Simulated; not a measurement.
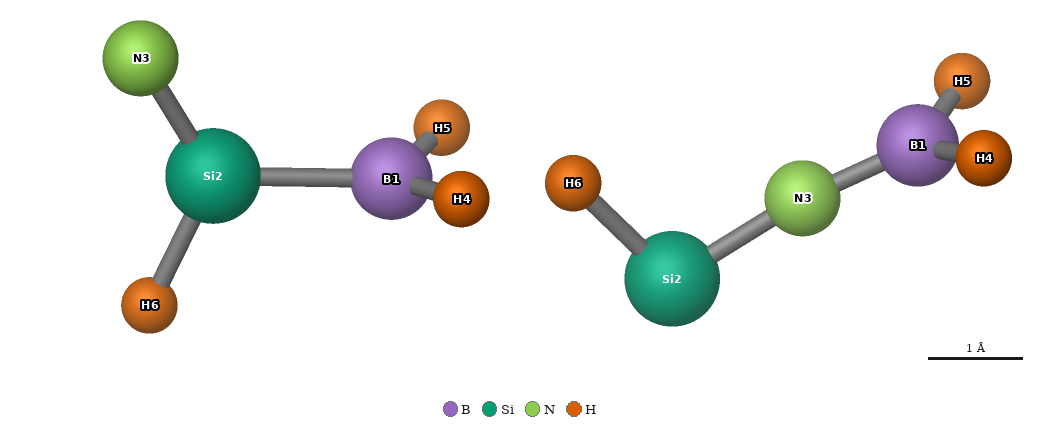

Two geometries of BSiNH3 (charge −1), drawn at one scale. One is the start of a relaxation, the other its converged end. The picture is a ball-and-stick view, seen at a tilt.

Method: RKS PBE0-D4/def2-TZVPD. (force threshold 0.005 eV/Å; at most 200 steps)

### Which geometry has the lower energy?

The right one is the relaxed one. N3 moves most after the best rigid fit: 2.27 Å. By element the largest moves are N 2.27 Å, H 1.77 Å, Si 1.32 Å, B 0.39 Å. Some distances before and after: B1–N3 3.072 → 1.353 Å, B1–Si2 1.910 → 2.988 Å, Si2–N3 1.587 → 1.641 Å, Si2–H6 1.606 → 1.571 Å. New bonds form: B1–N3 (3.07 → 1.35 Å). Bonds break: B1–Si2 (1.91 → 2.99 Å). Among the angles between lasting bonds that change: N3–Si2–H6 125.6° → 100.6°, H4–B1–H5 112.9° → 116.0°. The energy falls by 3.441 eV in 19 geometry steps. The largest force component goes from 2 to 0.0046 eV/Å.

Cost: the PBE0-D4/def2-TZVPD relaxation behind this (6 atoms in its input) took 44 s of wall time on 2 threads of Arm Neoverse V2. The command was `dft run in.yaml --threads 2 --pin off --events-out ev --progress --plain --max-ram 4352MiB`. The host was shared with other jobs. The program was a development build.
